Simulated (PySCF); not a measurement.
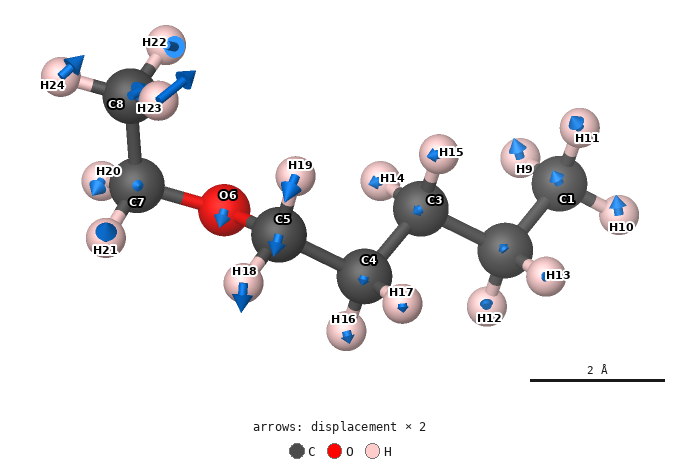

This is a relaxation of C7H16O. The starting structure is drawn; blue arrows show the displacements, magnified 2 times. The two geometries are superimposed by the best rigid fit.

The picture is a ball-and-stick view, seen at a tilt.

The start comes from GFN2-xTB.

These are results of PBE0-D3(BJ)/def2-SVP geometry optimisation, gas phase in PySCF 2.14.0, density-fitted response routines, not measurements. 

Q: Which element moves most?

A: Hydrogen: up to 0.41 Å, against 0.23 Å for carbon.

Q: What happened in the run?

A: The largest move after the best rigid fit is that of an H atom, 0.41 Å. By element the largest moves are H 0.41 Å, C 0.23 Å, O 0.15 Å. Near-neighbour distances that change, for instance: C–H 1.093 → 1.106 Å, C–C 1.526 → 1.513 Å, C–O 1.407 → 1.401 Å. The energy falls by 1.58 kcal/mol in 6 geometry steps. The largest force component goes from 0.86 to 0.017 eV/Å.

Time and hardware: the PBE0-D3(BJ)/def2-SVP geometry optimisation behind this (24 atoms in its input) took 2 min of wall time on one thread (processor not recorded).
